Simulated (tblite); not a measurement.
**C6H7Al: frequency calculation**

The run: frequency calculation of C6H7Al, SMILES [AlH2][c]1ccccc1. Method and program: GFN2-xTB harmonic vibrations, gas phase (tblite 0.8.0).

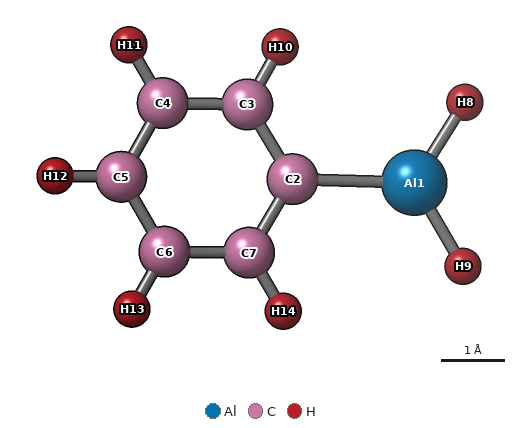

The structure (ball-and-stick view, seen at a tilt; atoms are numbered from 1 in the order of the input). Sticks mark near contacts. Bond lengths as drawn: Al–C 1.98 Å, Al–H 1.55 Å, C–C 1.38 to 1.40 Å and C–H 1.08 to 1.09 Å.

Input file
```
{"job": {"kind": "ir", "xc": "GFN2-xTB", "basis": "xTB"}, "charge": 0, "multiplicity": 1}
Al     2.720199    -0.212116    -0.012483
C      0.743779    -0.050459    -0.029433
C      0.096019     1.104119    -0.483985
C     -1.283467     1.208943    -0.462918
C     -2.048092     0.156266     0.015230
C     -1.432638    -0.999847     0.469198
C     -0.052863    -1.098855     0.446281
H      3.637713     0.935077    -0.518545
H      3.409656    -1.496329     0.524046
H      0.698096     1.927667    -0.855435
H     -1.766806     2.109805    -0.815096
H     -3.125758     0.237424     0.034889
H     -2.031882    -1.819654     0.840568
H      0.434746    -2.002077     0.802145
```

The first line tells a small driver script what to run in tblite; the rest is the geometry in Å.

Run on 1 CPU thread, shared host.

Launched with:
```bash
OMP_NUM_THREADS=1 python <driver script> task.json out
```

The program's output
```
mode    cm-1     km/mol
  1     -53.0      0.24
  2     107.1      0.06
  3     144.1      0.00
  4     343.0      5.15
  5     352.0      0.00
  6     375.9      0.51
  7     443.1     77.18
  8     583.9      0.47
  9     617.9    142.09
 10     648.9      6.02
 11     666.2     30.13
 12     720.8      3.83
 13     762.7    501.09
 14     879.0      0.00
 15     897.3      0.11
 16     925.0      0.00
 17     934.7      0.00
 18     968.0      2.29
 19    1074.8      1.07
 20    1091.1     13.48
 21    1105.0      0.25
 22    1181.5      0.11
 23    1187.7      0.01
 24    1263.6      2.36
 25    1299.3      0.04
 26    1405.3      5.36
 27    1443.5      1.93
 28    1560.7      1.69
 29    1577.7      0.08
 30    1746.8    281.27
 31    1753.8    455.03
 32    2995.1     30.47
 33    3004.0     30.12
 34    3061.7      0.71
 35    3066.6     77.85
 36    3080.2     73.57
ZPE 259.115  H(298)-E 281.433  G(298)-E 175.890 kJ/mol  S 354.00 J/(mol K)
```

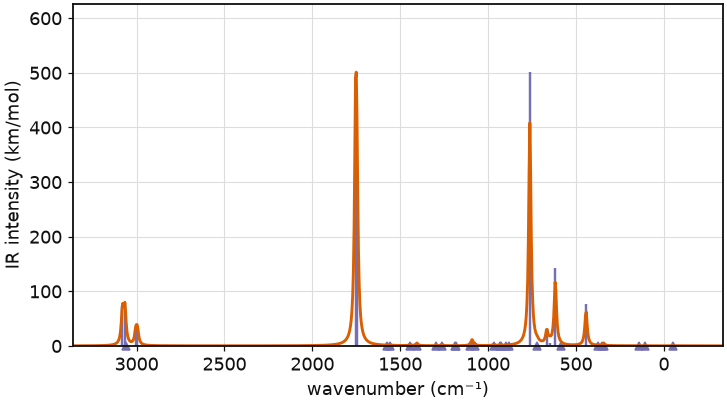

Harmonic infrared spectrum, unscaled: sticks (degenerate modes added up, dark ones marked on the axis) with a Lorentzian envelope of 16 cm⁻¹ full width, scaled to the tallest stick; imaginary modes are drawn at negative wavenumbers. 36 modes from 53i to 3080 cm⁻¹, 1 imaginary beyond 8i (53i cm⁻¹): not a clean minimum; so soft a mode can be a shallow saddle, an incomplete relaxation or noise of the force constants. The strongest line is at 763 cm⁻¹ (501 km/mol).

Key numbers

```tsv
quantity	value
outcome	converged
total energy	−474.7005 eV
zero-point energy	61.9300 kcal/mol
peak memory	0.19 GiB
```

Run time: the GFN2-xTB harmonic vibrations run behind this (14 atoms in its input) took 0.43 s of wall time on one thread of Arm Neoverse V1. The machine was shared with other jobs, which can slow a run.
